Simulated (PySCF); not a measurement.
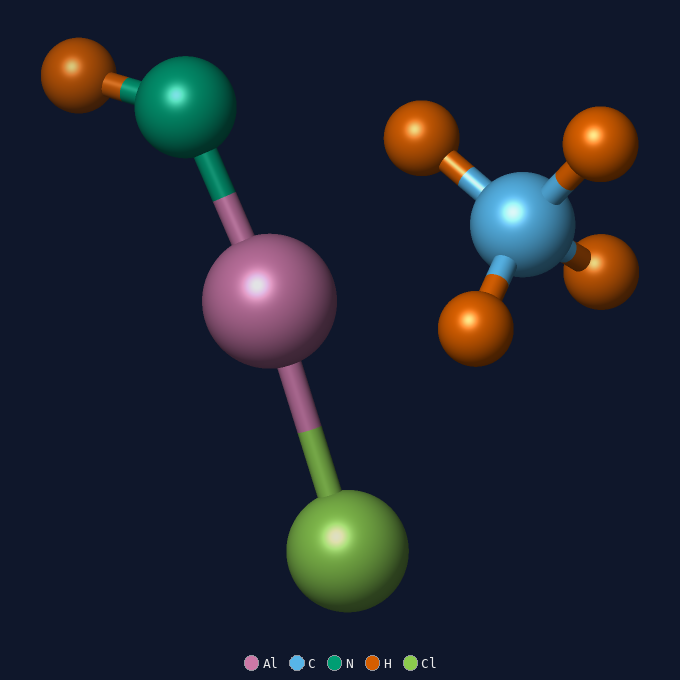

The geometry was computed by an optimisation with PBE0-D4/def2-TZVP. No frequency run is at hand to confirm it as a minimum. Method: RKS PBE0-D4/def2-SVP, density fitting (PySCF 2.14.0).

**Estimate the dispersion correction.**

−15.2 kJ/mol.

The PBE0-D4/def2-SVP run behind this (9 atoms in its input) took 4.3 s on 4 threads of Arm Neoverse V2. The host was shared with other jobs.
